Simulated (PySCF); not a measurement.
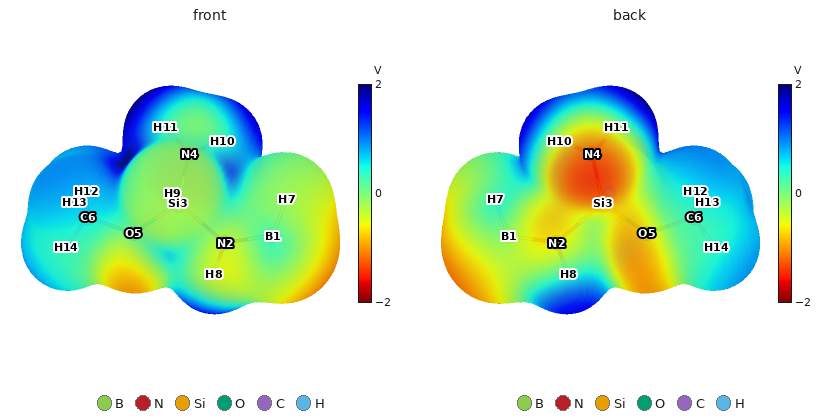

Figure. CH8BN2OSi (doublet). The molecular electrostatic potential painted on the density surface at 0.002 e/bohr³, seen from the front and from behind; red is negative and blue positive.

Geometry: GFN2-xTB.

Theory: PySCF 2.14.0, density-fitted response routines, UKS B3LYP, pcH-1 on B C H N O Si, non-relativistic, mean-field spin-orbit, GIAO.

| atom | x (Å) | y (Å) | z (Å) |
| --- | --- | --- | --- |
| B | 3.0114 | -0.2593 | -0.5511 |
| N | 1.6862 | -0.6347 | -0.6485 |
| Si | 0.3336 | -0.1010 | 0.3128 |
| N | 0.2182 | 1.6150 | 0.1669 |
| O | -0.9017 | -0.8498 | -0.4276 |
| C | -2.2540 | -0.6855 | -0.1448 |
| H | 3.3519 | 0.4990 | 0.2773 |
| H | 1.4085 | -1.3020 | -1.3552 |
| H | 0.4564 | -0.5886 | 1.6942 |
| H | 1.0734 | 2.1405 | 0.2456 |
| H | -0.5282 | 2.1054 | 0.6336 |
| H | -2.5833 | 0.3227 | -0.4079 |
| H | -2.4564 | -0.8512 | 0.9167 |
| H | -2.8167 | -1.4109 | -0.7340 |

Where is the surface potential most negative and most positive?

Answer. The most negative region (about −1.4 V) lies over N4, the most positive (about +1.9 V) over Si3 and H11. N4 is a likely acceptor of a hydrogen bond.

Timing: the PySCF run behind this (14 atoms in its input) took 46 s (wall time) on one thread of Arm Neoverse V2, with a peak memory of 0.91 GiB. The host was shared with other jobs.
